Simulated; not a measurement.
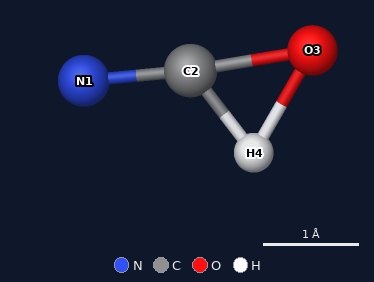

CHNO, before the relaxation. The picture is a ball-and-stick view, seen face on.

The run was meant to prepare an end point of a later path (hydrogen shift) calculation, from a guessed geometry; whether the relaxed structure still is that end point isn't judged here.

Theory: RKS PBE-D4/def2-TZVP.

Input file:
```yaml
crystal:
  periodic: [false, false, false]
  atoms:
    - { symbol: "N", position_ang: [-1.3103, -0.2116, 0.886] }
    - { symbol: C, position_ang: [-0.4569, 0.1104, 0.209] }
    - { symbol: O, position_ang: [0.5641, 0.4011, -0.5575] }
    - { symbol: H, position_ang: [-0.42171, 1.10203, -0.24214] }
basis:
  gaussian: { orbitals: def2-TZVP }
hamiltonian:
  xc: pbe
  dispersion: d4
relax:
  f_tol: 0.02
  max_steps: 50
```

Run as
```bash
dft run input.yaml --threads 2 --pin off --max-ram 3072MiB --backend cpu --events-out ev --progress --plain --runs-dir out
```

Predict the outcome.

Answer. The largest move after the best rigid fit is that of H4, 0.72 Å. By element the largest moves are H 0.72 Å, N 0.37 Å, O 0.31 Å, C 0.23 Å. Near-neighbour distances that change, for instance: C2–H4 1.090 → 1.878 Å, O3–H4 1.250 → 0.978 Å, N1–C2 1.136 → 1.168 Å, C2–O3 1.309 → 1.303 Å. Bonds break: C2–H4 (1.09 → 1.88 Å). Bond angles that change, for instance: C2–O3–H4 50.3° → 110.1°. After 9 geometry steps the energy has fallen by 63.9 kcal/mol. Largest force component: 5.1 eV/Å at the start, 0.0083 eV/Å at the end.

Final geometry:

```xyz
4

N    -1.3636   -0.5358    1.0596
C    -0.6029   -0.0038    0.3510
O     0.2957    0.5135   -0.4379
H     0.0459    1.4281   -0.6773
```

After the run, drawn alike:

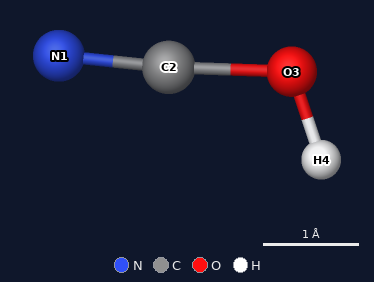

The PBE-D4/def2-TZVP relaxation behind this (4 atoms in its input) needed 6.1 s of wall time on 2 threads of Intel Xeon Platinum 8488C (Sapphire Rapids), with a peak memory of 0.14 GiB. The host was shared with other jobs. The program was a development build.
